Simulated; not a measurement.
# A low-energy model for SrCuO3 (cubic perovskite) (Pm-3m): bands, U and J

Wanted: the parameters of a Hubbard-Kanamori model for SrCuO3 (cubic perovskite) (Pm-3m).

Method: non-magnetic LDA, then constrained RPA, plane waves, PAW.

The structure was built from a prototype and need not be the compound's stable phase.

## Step 1: The starting structure

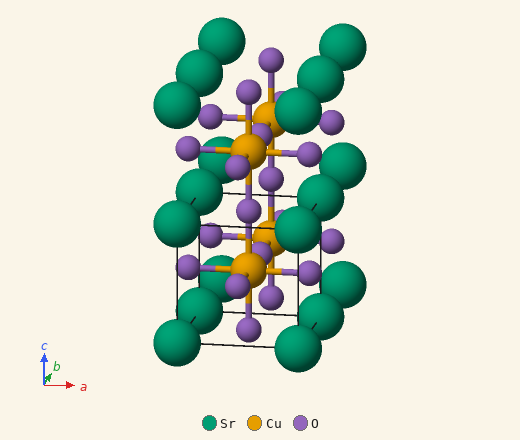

The cell as given, slightly off an axis (strontium teal, copper orange, oxygen purple). 1×2×2 cells are drawn. Some periodic images of atoms are drawn too.

Coordinates:

```cif
data_structure
_symmetry_space_group_name_H-M 'Pm-3m'
_symmetry_Int_Tables_number 221
_cell_length_a 3.7673
_cell_length_b 3.7673
_cell_length_c 3.7673
_cell_angle_alpha 90.000
_cell_angle_beta 90.000
_cell_angle_gamma 90.000
_cell_volume 53.47
loop_
_atom_site_label
_atom_site_type_symbol
_atom_site_symmetry_multiplicity
_atom_site_Wyckoff_symbol
_atom_site_fract_x
_atom_site_fract_y
_atom_site_fract_z
_atom_site_occupancy
Sr1 Sr 1 a 0.00000 0.00000 0.00000 1
Cu1 Cu 1 b 0.50000 0.50000 0.50000 1
O1 O 3 c 0.00000 0.50000 0.50000 1
```

The structure was relaxed with LDA. The structure type comes from a generator and need not be one that this composition takes. The structure was generated from a model, not taken from a measurement. The runs that relaxed it are not among those shown. The program's search for lower electronic states was switched off, so nothing shows that the state found is the lowest. The default PAW set here is soft_2. Its files were made with PBE.

## Step 2: LDA bands and orbital weights

This step: DFT, LDA, plane waves, PAW.

The input, input.yaml:

```yaml
crystal:
  lattice:
    - [0.0, -3.76734982, 0.0]
    - [0.0, 0.0, 3.76734982]
    - [-3.76734982, 0.0, 0.0]
  atoms:
    - { symbol: Sr, position: [0.0, 0.0, 0.0] }
    - { symbol: Cu, position: [0.5, 0.5, 0.5] }
    - { symbol: O, position: [0.5, 0.5, 0.0] }
    - { symbol: O, position: [0.5, 0.0, 0.5] }
    - { symbol: O, position: [0.0, 0.5, 0.5] }
kpoints:
  mp_grid: { grid: [8, 8, 8] }
  band_path:
    path:
      - [[0.0, 0.0, 0.0], [0.0, 0.5, 0.0], [0.5, 0.5, 0.0], [0.0, 0.0, 0.0], [0.5, 0.5, 0.5], [0.0, 0.5, 0.0]]
      - [[0.5, 0.5, 0.5], [0.5, 0.5, 0.0]]
    npoints: 10
hamiltonian:
  xc: lda
scf:
  occupations: { method: gaussian, width: 0.08 }
  n_extra_bands: 19
  max_iter: 150
  lower_state_search: "off"
output:
  eigenvalues: true
  forces: true
  stress: true
  fatbands: true
  write_density: true
  write_potential: true
  elf: true
  volumetric_format: npy
```

Run with:

```console
> dft run input.yaml --threads 4 --pin off --max-ram 9216MiB --backend cpu --events-out ev --progress --plain --runs-dir out
```

Numbers of over 12 decimals in the logs are rounded to 6 here.

Log:

```text
scf.n_extra_bands = 19 over 24 filled bands (N_el = 47.0): the run solves 43 bands
Engine: dft, aarch64-unknown-linux-gnu
Pseudopotentials: kind: paw
Pseudopotential: Sr, paw, valence charge 10, recommended cutoff 420 eV (normal), Sr.paw
Pseudopotential: Cu, paw, valence charge 19, recommended cutoff 420 eV (normal), Cu.paw
Pseudopotential: O, paw, valence charge 6, recommended cutoff 420 eV (normal), O.paw
Functional definition: SPW92
  exchange = slater_x
  correlation = pw_c
Crystal: 5 atoms, lattice volume = 53.470 Å³
Basis set: ecut = 420 eV, 1021 PW (Γ)
Bands: 43, of which v1, the nominal top of the filled ones, is band 24 counted from 1 (23 counted from 0)
Symmetry: 48 space group operations
Space group: Pm-3m (ITA 221), of the structure as read, at distance tolerance 3.8e-5 Å
k-points: 35 of 512
Non-local potential: Sr, projectors of the file, l = 0: 3, l = 1: 2, l = 2: 2
Non-local potential: Cu, projectors of the file, l = 0: 3, l = 1: 2, l = 2: 3, l = 3: 1
Non-local potential: O, projectors of the file, l = 0: 2, l = 1: 2, l = 2: 1
PAW form: soft (Blöchl's): semilocal exchange-correlation on the pseudo side does not see the compensation charge
PAW frozen core: Sr, regenerated for the run's functional, and the local potential with it (the file was generated under x = pbe(κ = 0.804, μ = 0.219515), c = pbe(β = 0.066725))
PAW frozen core: Cu, regenerated for the run's functional, and the local potential with it (the file was generated under x = pbe(κ = 0.804, μ = 0.219515), c = pbe(β = 0.066725))
PAW frozen core: O, regenerated for the run's functional, and the local potential with it (the file was generated under x = pbe(κ = 0.804, μ = 0.219515), c = pbe(β = 0.066725))
PAW one-centre angular grid: Sr, 110 points (default); XC on 64 Gauss nodes
PAW one-centre angular grid: Cu, 590 points (default); XC on 64 Gauss nodes
PAW one-centre angular grid: O, 110 points (default); XC on 64 Gauss nodes
Initial density: superposition of atomic densities (neutral atoms: chi_scale 0, normalization atom), corrected by the library's trained network
Initial wavefunctions: pseudopotential atomic-orbital guess
Functional: x = slater, c = lda
SCF iter   1: F=—  HF=-11665.524547 eV  |F-HF|=—  |Δ(HF+E_count)|=         —  Δρ=2.41e-2  dr2=2.87e-1  ethr=1.77e-3  ⟨swp⟩=7.4  Hψ=7336  notcnv=0  defer=345
preconditioner: auto → Kerker (q_TF=auto, 2.670 Å⁻¹)  [metal: Δε(μ)=0.039 eV  Ē_g=21.212 eV  σ=0.080 eV  W_gap=0.27  n_scr=18 (ndim 8)  ℏωp=30.9 eV  f_vac=0.000  D(μ)=4.94/eV (n_scr^D=80)]
SCF iter   2: F=—  HF=-11665.485490 eV  |F-HF|=—  |Δ(HF+E_count)|=   3.91e-2  Δρ=1.33e-2  dr2=9.46e-2  ethr=6.10e-4  ⟨swp⟩=1.9  Hψ=1900  notcnv=0  defer=406
SCF iter   3: F=—  HF=-11665.467632 eV  |F-HF|=—  |Δ(HF+E_count)|=   1.79e-2  Δρ=2.32e-3  dr2=9.47e-4  ethr=2.01e-4  ⟨swp⟩=2.0  Hψ=1764  notcnv=0  defer=406
SCF iter   4: F=—  HF=-11665.467509 eV  |F-HF|=—  |Δ(HF+E_count)|=   1.23e-4  Δρ=8.98e-4  dr2=4.22e-4  ethr=2.01e-6  ⟨swp⟩=2.0  Hψ=1718  notcnv=0  defer=406
SCF iter   5: F=—  HF=-11665.467406 eV  |F-HF|=—  |Δ(HF+E_count)|=   1.03e-4  Δρ=3.93e-4  dr2=7.96e-5  ethr=8.98e-7  ⟨swp⟩=2.4  Hψ=1612  notcnv=0  defer=406
SCF iter   6: F=—  HF=-11665.467391 eV  |F-HF|=—  |Δ(HF+E_count)|=   1.52e-5  Δρ=1.79e-4  dr2=2.30e-5  ethr=1.69e-7  ⟨swp⟩=2.6  Hψ=1510  notcnv=0  defer=406
SCF iter   7: F=—  HF=-11665.467385 eV  |F-HF|=—  |Δ(HF+E_count)|=   5.75e-6  Δρ=6.73e-5  dr2=2.28e-6  ethr=4.89e-8  ⟨swp⟩=2.6  Hψ=1732  notcnv=0  defer=406
SCF iter   8: F=-11665.467385 eV  HF=-11665.467385 eV  |F-HF|=7.88e-8  |Δ(HF+E_count)|=   5.26e-7  Δρ=1.06e-5  dr2=8.95e-8  ethr=2.13e-10  ⟨swp⟩=16.0  Hψ=12383  notcnv=0
SCF 1 converged in 8 iterations: F = -11665.467385 eV  dr2 = 8.95e-8
  greatest PAW one-centre occupation: 1.000 electrons in one spin orbital (limit 2), on the Cu atom at site 1 (counted from 0), in its partial waves of l = 0
NSCF: frozen V_eff on 62 k-points
SCF converged after 8 iterations
Free energy (F): -11665.467385 eV
Harris-Foulkes:  -11665.467385 eV  (|F-HF|=7.88e-8)
Internal energy: -11665.449263 eV  (E = F + TS)
E sigma→0 (E₀):  -11665.458324 eV
Entropy (-TS):   -0.018122 eV (-3.624 meV/atom)
Fermi energy:    10.165245 eV
--- Per-component energies (eV) ---
  E_band       = -482.857587
  E_kinetic    = 1065.659980
  E_local      = -6729.107887  (includes V_loc(G=0)·N_el)
  E_nonlocal   = 738.003541
  E_hartree    = 2789.806904
  E_xc         = -480.483718
  E_vxc        = -560.057316  (∫ρ·V_xc dr)
  E_paw        = -4616.004287  (= ΣΔE_a)
  E_vpaw       = -576.988139  (= ΣTr[D̂ρ^β])
  E_aug_tail   = 0.007269  (compensation charges beyond the density's cutoff)
  E_ewald      = -4434.365625
  E_core_change = 1.034560  (= ΣΔE_core)
  E_smearing   = -0.018122  (= −TS)
  E_closure    = 0.000000  (closes the sum)
  Σ components = -11665.467385   (vs F -11665.467385, Δ=0.00e0)
--- Forces (eV/Å), atoms counted from 1 ---
  atom   1  Sr    -0.00000000    -0.00000000     0.00000000
  atom   2  Cu    -0.00000000     0.00000000     0.00000000
  atom   3  O     -0.00000000    -0.00000000     0.00000000
  atom   4  O     -0.00000000     0.00000000    -0.00000000
  atom   5  O     -0.00000000     0.00000000     0.00000000
  max |Σ_I F_I| component: 1.22e-28 eV/Å
--- Stress (GPa, compression-positive) ---
        0.688642      -0.000000       0.000000
       -0.000000       0.688642       0.000000
        0.000000      -0.000000       0.688642
  P = ⅓ Tr σ = 0.6886 GPa (6.886 kbar)
--- Band table (eV; the first three rows and the last of 35) ---
  k-point 0: bands = [... 20 lower, 9.1159, 9.1159, 9.8565, 9.8565, 9.8565, 16.1946, 16.1946, 17.4743, ... 15 higher]
  k-point 1: bands = [... 20 lower, 9.1561, 9.1561, 9.8400, 9.8400, 9.8498, 16.4844, 16.5019, 17.8525, ... 15 higher]
  k-point 2: bands = [... 20 lower, 9.2216, 9.2216, 9.8303, 9.8303, 10.0287, 17.2370, 17.2608, 18.8435, ... 15 higher]
  k-point 34: bands = [... 20 lower, 10.3809, 10.3809, 10.3809, 12.7582, 12.7582, 18.0132, 18.0132, 18.0132, ... 15 higher]
```

It took 3.8 s on 4 threads of Arm Neoverse V2, shared host; peak memory 0.39 GiB; 13 s of CPU time.

This step gave:

- pressure: 0.6886 GPa

The electronic bands at the labelled points (eV, zero at the Fermi level):

```csv
point,band 21,band 22,band 23,band 24,band 25,band 26,band 27
Γ,-1.05,-1.05,-0.31,-0.31,-0.31,6.03,6.03
X,-0.91,-0.91,-0.29,-0.29,0.26,8.14,8.46
M,-1.20,-0.67,-0.67,0.12,2.58,9.03,9.18
Γ,-1.05,-1.05,-0.31,-0.31,-0.31,6.03,6.03
R,0.22,0.22,0.22,2.59,2.59,7.85,7.85
X,-0.91,-0.91,-0.29,-0.29,0.26,8.14,8.46
jump to R,0.22,0.22,0.22,2.59,2.59,7.85,7.85
M,-1.20,-0.67,-0.67,0.12,2.58,9.03,9.18
```

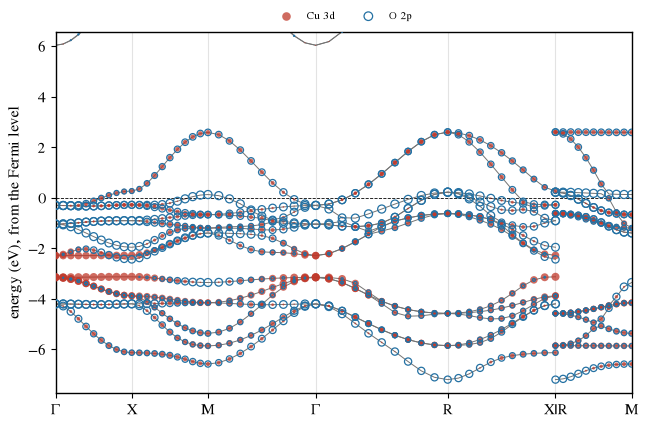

Electronic bands along the path; dots are coloured as in the legend, and their area grows with the weight.

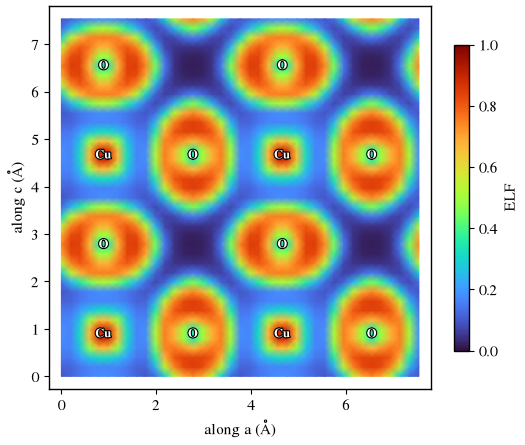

ELF in the ac plane at fractional y = 0.500, with atoms of Cu and O within 0.2 Å of it. It is the smooth field of the valence electrons, not physical close to the nuclei. The map starts off the cell's origin, so that atoms lie inside it.

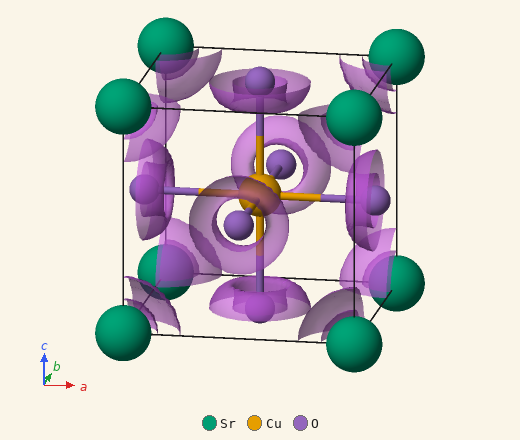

Surface of ELF = 0.8.

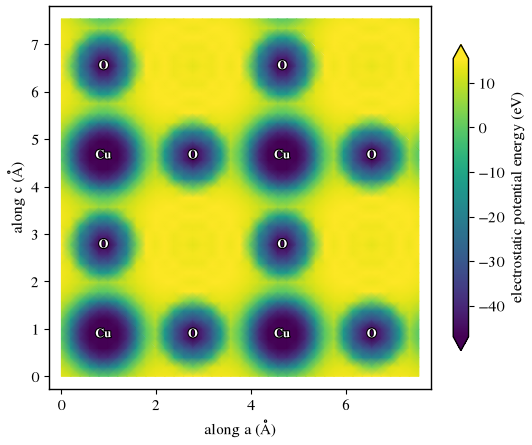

Electrostatic potential energy in the ac plane at fractional y = 0.500, with atoms of Cu and O within 0.2 Å of it. With pseudopotentials it is smooth inside the atoms' cores, unlike the true potential. The map starts off the cell's origin, so that atoms lie inside it.

[end of part 1 of 2]

[Paths, hosts, dates, memory and timing lines, banners, echoed tables and standing remarks are left out of the program output.]

[Logs are printed without paths, hosts, clocks, repeated set-up lines and the standing remarks that a program may print on its own settings, such as how far it seeks lower states.]

[Runs of the session that timed out or met a known fault of the program may be left out.]

[Hosts, paths, dates, database ids (printed as entryN), source tags and the programs' standing remarks are cut or masked in the printed files.]
